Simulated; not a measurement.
# KBiO3 (model cell, started as cubic perovskite with Bi in the octahedra): following an unstable mode, part 3 of 3

Aim: this structure of KBiO3 (model cell, started as cubic perovskite with Bi in the octahedra) is to be tested for unstable modes, and one is followed downhill.

DFT PBEsol, scalar-relativistic, plane waves, PAW; PAW set soft_1.

So far. Step 5 (Energy along the mode, all amplitudes (two of the runs …): The lowest of the steps tried is at 0.32 Å, 10.6 meV/atom below the parent; the bottom of the well need not coincide with a step. Step 7 (The new phase in its own primitive cell): The largest force component left is 0.40 meV/Å and the pressure is -0.001 GPa, within the tolerances set. The cell now holds 14.67 Å³/atom. The relaxed cell has a, b, c = 5.896, 8.333, 5.971 Å (conventional setting).

The structure was built from a prototype and need not be the compound's stable phase.

## 8. Modes of the new phase

A relaxed structure may still be a saddle point, so its zone-centre modes are computed. No field response is asked, since the mesh shows no gap.

input.yaml reads:

```yaml
crystal:
  lattice:
    - [-2.9481436464, 4.1664193856, 2.9857162122]
    - [2.9481436464, -4.1664193856, 2.9857162122]
    - [2.9481436464, 4.1664193856, -2.9857162122]
  atoms:
    - { symbol: K, position: [0.7463490832, 0.9963490832, 0.75] }
    - { symbol: K, position: [0.2536509168, 0.0036509168, 0.25] }
    - { symbol: Bi, position: [0.0, 0.5, 0.5] }
    - { symbol: Bi, position: [0.5, 0.5, 0.0] }
    - { symbol: O, position: [0.812234032, 0.562234032, 0.25] }
    - { symbol: O, position: [0.187765968, 0.437765968, 0.75] }
    - { symbol: O, position: [0.285055891, 0.5, 0.285055891] }
    - { symbol: O, position: [0.714944109, 0.5, 0.714944109] }
    - { symbol: O, position: [0.714944109, 0.0, 0.214944109] }
    - { symbol: O, position: [0.285055891, 0.0, 0.785055891] }
kpoints:
  mp_grid: { grid: [8, 8, 8] }
hamiltonian:
  xc: pbesol
  pseudopotentials: { kind: paw, paw: { folder: soft_1 }, xc_functional: pbe }
scf:
  occupations: { method: methfessel_paxton, width: 0.2 }
output:
  eigenvalues: true
phonons:
  method: dfpt
```

On the command line:

```bash
$ dft run input.yaml --threads 4 --pin off --max-ram 16384MiB --backend cpu --events-out ev --progress --plain --runs-dir out
```

Numbers of over 12 decimals in the logs are rounded to 6 here.

Log:

```text
[...]
Crystal: 10 atoms, lattice volume = 146.697 Å³
Basis set: ecut = 420 eV, 2809 PW (Γ), exchange–correlation on 80×80×80 points (8 copies of the dense FFT grid, shifted against one another)
Bands: 52, of which v1, the nominal top of the filled ones, is band 42 counted from 1 (41 counted from 0)
Symmetry: 8 space group operations
k-points: 260 of 512 (irreducible under 1 space group operation, time reversal used)
[...]
SCF iter   1: F=—  HF=-30884.842399 eV  |F-HF|=—  |Δ(HF+E_count)|=         —  Δρ=6.26e-2  dr2=6.14e0  ethr=3.10e-3  ⟨swp⟩=8.7  Hψ=62918  notcnv=0  defer=96
[...]
SCF iter  13: F=-30882.206628 eV  HF=-30882.206628 eV  |F-HF|=7.28e-12  |Δ(HF+E_count)|=  2.18e-11  S|Δr|=    0.00e0  Δρ=5.04e-8  dr2=4.19e-12  ethr=1.00e-12  ⟨swp⟩=16.9  Hψ=83009  notcnv=0
SCF 1 converged in 13 iterations: F = -30882.206628 eV  dr2 = 4.19e-12
[...]
DFPT response loops at Γ: preconditioner auto → Kerker (q_TF=auto, 2.486 Å⁻¹) (partly filled bands, converged f_vac=0.013); β = 1.00, the filter's whole step (`scf.mixing.beta` (0.50) is not read by the response loops under this deck's `scf.mixing.preconditioner`; to damp them name `kerker` or `kerker_dos`, under which they read `scf.mixing.beta`, and type it under 1.00, their step now; both keys bind the ground state too); Broyden in place of MSR1
SCF converged after 13 iterations
[...]
Free energy (F): -30882.206628 eV
[...]
Internal energy: -30882.217917 eV  (E = F + TS)
E sigma→0 (E₀):  -30882.209451 eV
Entropy (-TS):   0.011288 eV (1.129 meV/atom)
Fermi energy:    7.168195 eV
[...]
--- Band table (eV; the first three rows and the last of 260) ---
  k-point 0: bands = [... 38 lower, 6.3476, 6.4521, 7.0254, 7.1761, 7.2100, 12.3358, 12.3402, 12.5289, ... 6 higher]
  k-point 1: bands = [... 38 lower, 6.3596, 6.3932, 6.9728, 7.0901, 7.2322, 11.5119, 12.7054, 12.8900, ... 6 higher]
  k-point 2: bands = [... 38 lower, 6.3445, 6.4071, 6.8525, 6.9215, 7.3468, 10.5587, 13.3562, 13.5755, ... 6 higher]
  k-point 259: bands = [... 38 lower, 6.1883, 6.3038, 6.3583, 7.1912, 8.9004, 10.7767, 13.6531, 13.8096, ... 6 higher]
--- Phonons (Γ-DFPT): 12 representative perturbations + reference, on 260 of 512 k-points (Σ response iterations 42) ---
  k mesh reduced under 1 symmetry operation, with k and −k counted as one. Each operation leaves every solved perturbation unchanged. A smaller set is not used because it would not reduce the number of displacements times k-points to solve
  ASR residual: 1.446e-5 → 0.000e0 eV/Å²; symmetrization residual: 9.395e-6 eV/Å²
  ASR residual per site (eV/Å²): 5.76e-6 5.76e-6 1.45e-5 1.45e-5 1.42e-5 1.42e-5 6.01e-6 6.01e-6 6.01e-6 6.01e-6
  Γ frequencies (cm⁻¹): 0.00 0.00 0.00 42.62 82.74 111.91 141.17 141.34 148.44 148.78 149.39 156.10 169.32 170.21 173.77 178.09 181.53 191.41 198.94 207.34 251.03 260.89 267.59 305.57 418.11 436.64 514.30 536.02 540.09 620.62
  non-analytic LO–TO correction: not included (Born effective charges unavailable; polar crystals: no LO–TO splitting at Γ)
```

It took 13 min on 4 threads of Arm Neoverse V2, shared host; peak memory 5.6 GiB; 49 min of CPU time.

Numbers from this step:

```
sum-rule residual before enforcement                    : 1.45e-5 eV/Å²
point group                                             : mmm
highest optical mode at the zone centre (no LO-TO term) : 620.6 cm⁻¹
lowest optical zone-centre mode                         : 42.62 cm⁻¹
```

Patterns of degenerate modes are one choice out of their space. Modes at Γ, with each element's share of the kinetic energy:

```csv
mode,frequency (cm⁻¹),symmetry,K %,Bi %,O %
1,0.0,acoustic,13,71,16
2,0.0,acoustic,13,71,16
3,0.0,acoustic,13,71,16
4,42.6,B1g,0,0,100
5,82.7,B2g,6,0,94
6,111.9,B3u,19,0,81
7,141.2,B2u,77,20,3
8,141.3,B3u,45,25,31
9,148.4,B3g,100,0,0
10,148.8,B1u,55,29,16
11,149.4,B2g,94,0,6
12,156.1,Ag,47,0,53
13,169.3,Au,0,37,63
14,170.2,B2u,8,62,30
15,173.8,B3u,23,0,77
16,178.1,Ag,52,0,48
17,181.5,B1u,8,85,7
18,191.4,B1u,18,1,82
19,198.9,Au,0,63,37
20,207.3,B2u,2,43,55
21,251.0,B2g,0,0,100
22,260.9,B1u,6,11,83
23,267.6,B3g,0,0,100
24,305.6,Ag,1,0,99
25,418.1,B1g,0,0,100
26,436.6,B3g,0,0,100
27,514.3,B3u,0,4,96
28,536.0,B2u,0,4,96
29,540.1,B1u,0,4,96
30,620.6,B3g,0,0,100
```

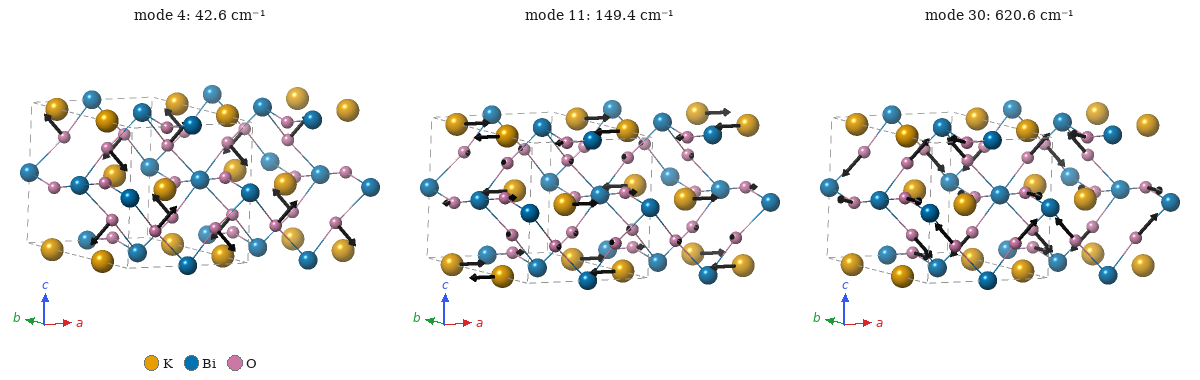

Displacement patterns of modes 4, 11 and 30 at Γ; arrows are exaggerated. 2×1×1 conventional cells are drawn. Some periodic images of atoms are drawn too.

Before it was imposed, the acoustic sum rule was missed by 1.4e-5 eV/Å². Small misses are needed for a sound result but don't prove that mesh and cutoff are converged. The lowest optical mode is real, 42.6 cm⁻¹.

## 9. What came out

| Property | Result |
| --- | --- |
| unstable mode of the parent | q = (-0.5, -0.5, -0.5), 139i cm⁻¹ |
| depth at the lowest point sampled | 10.6 meV/atom |
| largest atomic shift at that point | 0.32 Å |
| space group reached (within 0.01 Å) | Imma |
| energy gained over the parent (first relaxation, on the mesh of the frozen mode) | 13.3 meV/atom |
| volume per atom, phase reached | 14.7 Å³ |
| lowest optical zone-centre mode, phase reached | 42.6 cm⁻¹ |
| highest optical mode at the zone centre (no LO-TO term), phase reached | 621 cm⁻¹ |

**Reading.** Along this mode the structure falls into Imma, 13.3 meV/atom below the parent. At the parent's cell the well is 10.62 meV/atom deep on the steps tried, with its lowest point at a shift of 0.32 Å. Relaxing atoms and cell changes the gain by +2.64 meV/atom against the lowest step (energies at zero smearing). The new phase has no imaginary mode at the zone centre of its cell; other wavevectors were not checked. Of the 4 patterns followed to their end from this parent, this one ends 0.361 meV/atom above the lowest, R-3c. Another end point lies within 1 meV/atom; how such a difference moves with mesh and cutoff was not tested. Each path keeps the symmetry of its pattern, so a lower phase may lie along a pattern not tried. With no gap, or one that is small against the smearing, the frequencies hang on the k mesh and the smearing, most of all near Kohn anomalies. A semilocal functional can close a gap that the real compound would have, so the metallic treatment may be an artefact of the level. Spin-orbit coupling is left out, which can matter for the heavy elements here. The PAW files were made for PBE and serve the other functionals too. A phonon run warned that its eigensolver left some bands unconverged in a pass. The starting cell was built on a prototype and not taken from a measurement, so the phase need not exist.

[Logs are printed without paths, hosts, clocks, repeated set-up lines and the standing remarks that a program may print on its own settings, such as how far it seeks lower states.]

[Hosts, paths, dates, database ids (printed as entryN), source tags and the programs' standing remarks are cut or masked in the printed files.]
